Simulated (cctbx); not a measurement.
# Structure factors of HfPbO₃: free atoms against the crystal

HfPbO₃ in the cubic space group Pm3̄m; a = 4.170 Å. Static structure factors of the conventional cell, from a PBE density from GPAW (a 550 eV cutoff and 5 × 5 × 5 k-points), are set against those of free spherical atoms at the same places. The geometry is the one relaxed with PBE. The right panel gives the relative changes of the structure factors for X-rays and for electrons, without the weakest reflections.

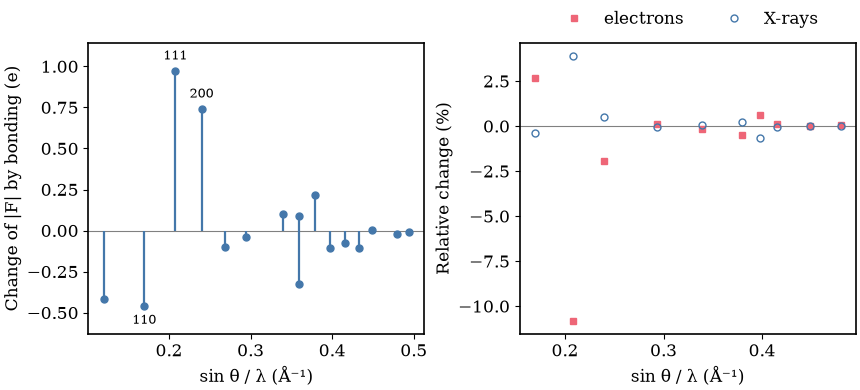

Among the reflections shown the largest change is on 111: |F| goes from 25.01 to 25.98 e, a change of +3.9 %. Past 0.34 Å⁻¹ no reflection shown changes by more than 0.33 e. The outer electrons, which bonding moves, are spread out in space, so they scatter to low angles; the compact cores rule the rest. Electrons feel the nuclei and the electrons together, and at low angles the two nearly cancel, so the same change of density weighs more: for electrons the structure factor of 111 changes by −10.8 %, for X-rays by 3.9 %.

Values given without a source come from calculations.

Wall times in the study that this comes from, which may hold more runs than are used here (HfPbO3), on shared hosts:

| program | run | level | atoms | k-mesh | cutoff | hardware | wall time |
| --- | --- | --- | --- | --- | --- | --- | --- |
| GPAW | SCF and density | PBE | 5 | 5×5×5 | 550 eV | 4 MPI ranks of Arm Neoverse V2 | 7.4 s |
| cctbx | structure factors | – | – | – | – | 1 thread of Arm Neoverse V2 | 0.23 s |

Each time is that of one step. Some steps read the files of earlier runs, which need not all be listed here.
